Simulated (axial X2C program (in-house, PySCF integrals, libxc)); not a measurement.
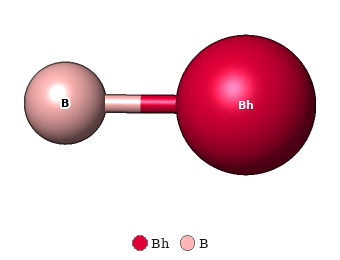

The molecule at the reference distance of 1.910 Å.

## Relativistic diatomic calculation for BhB

BhB. Level asked for: EOM-EE-CCSD, two-component X2C with atomic mean-field Coulomb and Gaunt terms, Bh dyall-acv3z, B dyall-av3z (cores contracted) (axial X2C program (in-house, PySCF integrals, libxc)).

Input file:
```
{"zs": [107, 5], "q": 0, "bas": ["dyall-acv3z", "dyall-av3z"], "r0": 2.26, "eom": "ee", "thr": -2.0, "nmax": 88}
```

The line is the task of a batch: nuclear charges, charge, bases, a first guess of the distance and further settings. This report covers the levels named above. The log is that of the reference distance.

Hardware: 1 thread of Intel Xeon (Granite Rapids), 64 GiB of memory available, shared host.

The run was one of a batch that the task file lists, launched with:
```bash
python <driver script> task.json out
```

Log:
```
two-component X2C + atomic mean field  HF
basis functions 288  fitting functions 1308  grid points 5078
iter        total energy     max residual
   1     -41722.594687702     2.06e+00
   2     -41722.642826135     1.80e-02
   3     -41722.643855270     2.53e-03
   4     -41722.644055580     2.43e-03
   5     -41722.644159030     6.23e-04
   6     -41722.644201617     5.24e-04
   7     -41722.644242380     4.31e-04
   8     -41722.644264656     3.16e-04
   9     -41722.644283108     1.64e-04
  10     -41722.644287970     3.77e-05
  11     -41722.644288198     8.28e-06
  12     -41722.644288213     6.52e-06
  13     -41722.644288217     3.17e-06
  14     -41722.644288220     1.71e-06
  15     -41722.644288221     8.86e-07
converged
one-electron -56492.15795490  Coulomb 15320.36706281  exact exchange -646.32636714  xc functional 0.00000000  nuclear repulsion 148.22503028  atomic mean-field constant -52.75205928
correlated 10  virtual 364  natural virtual 88  E(MP2) -0.293095605  MP2 remainder -0.045617033
iter   CCSD correlation   residual
   1     -0.252265903   2.27e-01
   2     -0.266967781   1.45e-01
   3     -0.277058256   1.07e-01
   4     -0.280023152   8.26e-02
   5     -0.282407803   7.70e-02
   6     -0.282701933   7.61e-02
   7     -0.280681684   7.65e-02
   8     -0.277529090   7.01e-02
   9     -0.277434773   5.52e-02
  10     -0.277088929   4.08e-02
  11     -0.277561381   3.14e-02
  12     -0.277722201   2.85e-02
  13     -0.278013481   2.74e-02
  14     -0.278297880   2.69e-02
  15     -0.278767142   2.65e-02
  16     -0.279617507   2.60e-02
  17     -0.280878669   2.51e-02
  18     -0.282029742   2.35e-02
  19     -0.282826124   2.20e-02
  20     -0.283717946   2.11e-02
  21     -0.283776611   2.09e-02
  22     -0.283747312   2.10e-02
  23     -0.283571527   2.09e-02
  24     -0.283831243   2.07e-02
  25     -0.284317147   2.05e-02
  26     -0.284776327   1.88e-02
  27     -0.284909520   1.77e-02
  28     -0.285190527   1.62e-02
  29     -0.285962866   1.42e-02
  30     -0.285818865   1.28e-02
  31     -0.285848721   1.13e-02
  32     -0.286186704   9.85e-03
  33     -0.285978410   7.73e-03
  34     -0.285751865   5.91e-03
  35     -0.285742070   4.84e-03
  36     -0.285766060   4.30e-03
  37     -0.285753122   3.83e-03
  38     -0.285720304   3.28e-03
  39     -0.285661142   2.93e-03
  40     -0.285629716   2.44e-03
  41     -0.285647931   1.95e-03
  42     -0.285697548   1.57e-03
  43     -0.285709279   1.30e-03
  44     -0.285727876   1.14e-03
  45     -0.285736599   9.59e-04
  46     -0.285751864   8.25e-04
  47     -0.285773600   6.76e-04
  48     -0.285783070   6.29e-04
  49     -0.285787568   6.25e-04
  50     -0.285786224   6.28e-04
  51     -0.285785847   6.30e-04
  52     -0.285785523   6.27e-04
  53     -0.285784994   6.24e-04
  54     -0.285781662   6.21e-04
  55     -0.285779414   5.91e-04
  56     -0.285775335   5.53e-04
  57     -0.285772807   5.12e-04
  58     -0.285764584   4.89e-04
  59     -0.285761169   4.48e-04
  60     -0.285759968   4.32e-04
  61     -0.285756152   4.00e-04
  62     -0.285753174   3.24e-04
  63     -0.285747908   2.67e-04
  64     -0.285747400   2.13e-04
  65     -0.285746874   1.84e-04
  66     -0.285749626   1.65e-04
  67     -0.285752086   1.31e-04
  68     -0.285755767   1.17e-04
  69     -0.285758874   1.01e-04
  70     -0.285760620   8.37e-05
(T) None  T1 0.0488  D1 0.0978  max T2 0.611
```

What the run reported:

| quantity | value |
| --- | --- |
| outcome | not converged in a step after the SCF shown |
| wall time | 21 s |
| peak memory | 0.64 GiB |

What went wrong:

The SCF whose log is shown converged, but the driver noted: CCSD of the reference did not converge. The run therefore gave no full result. Limits: CCSD of the reference did not converge.
